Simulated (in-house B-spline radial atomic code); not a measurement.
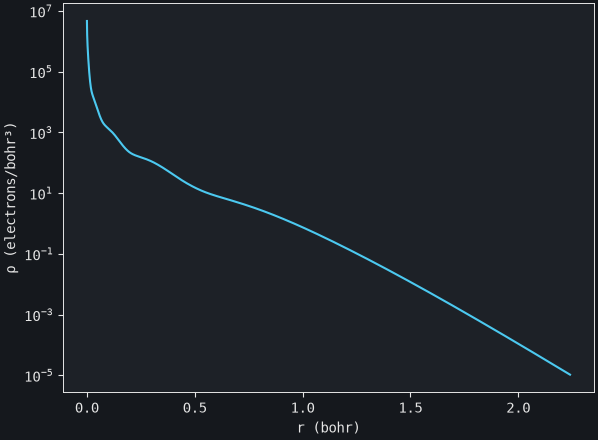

Np²⁰⁺ (Z = 93, 73 electrons) in the configuration [Xe] 4f14 5d5 (open shells shared over both j by 2j + 1). Method: Dirac-Coulomb PBE, spherical fractional occupations, Fermi nucleus, basis-set limit; computed with an in-house B-spline radial code.

The plot shows the electron density ρ(r) on a logarithmic scale.

Read the plot.

The density falls from 4.7×10⁶ electrons/bohr³ at the inner end (r = 0.00021 bohr) to 0.001 at r = 1.77 bohr, a common measure of the size of an atom or ion. The steps in the slope mark the shells; the radial density has its minima at 0.018, 0.073 and 0.21 bohr.

Timing: the calculation behind this took 2.1 s on one thread (processor not recorded).
